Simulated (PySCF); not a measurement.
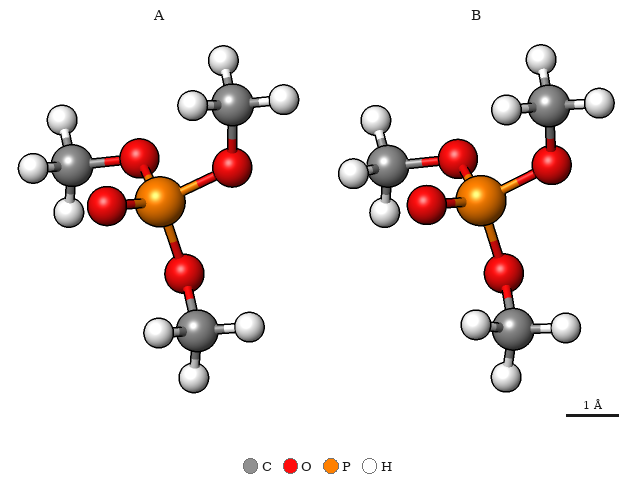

Two geometries of C$_{3}$H$_{9}$O$_{4}$P, drawn at one scale. One is the start of a relaxation, the other its converged end. The picture is a ball-and-stick view, seen from a free direction.

These are results of PySCF 2.14.0, density-fitted response routines, PBE0-D3(BJ)/def2-SVP geometry optimisation, gas phase, not measurements. 

Which geometry has the lower energy?

Answer. Structure A is the relaxed one. The start comes from GFN2-xTB. Its atoms were then displaced at random by about 0.01 Å. An H atom moves most after the best rigid fit: 0.16 Å. Largest moves by element: H 0.16 Å, O 0.11 Å, P 0.10 Å, C 0.04 Å. Some distances before and after: C–H 1.058 → 1.098 Å, C–O 1.446 → 1.418 Å, O–P 1.581 → 1.600 Å, C–H 1.116 → 1.098 Å. Among the angles between lasting bonds that change: H–C–H 112.9° → 109.2°, O–C–H 108.6° → 110.8°, H–C–H 111.8° → 109.7°. The energy falls by 0.104 eV in 7 geometry steps. The run took 2.2 min on 1 thread of Intel(R) Xeon(R) Platinum 8375C CPU @ 2.90GHz, on a shared host.
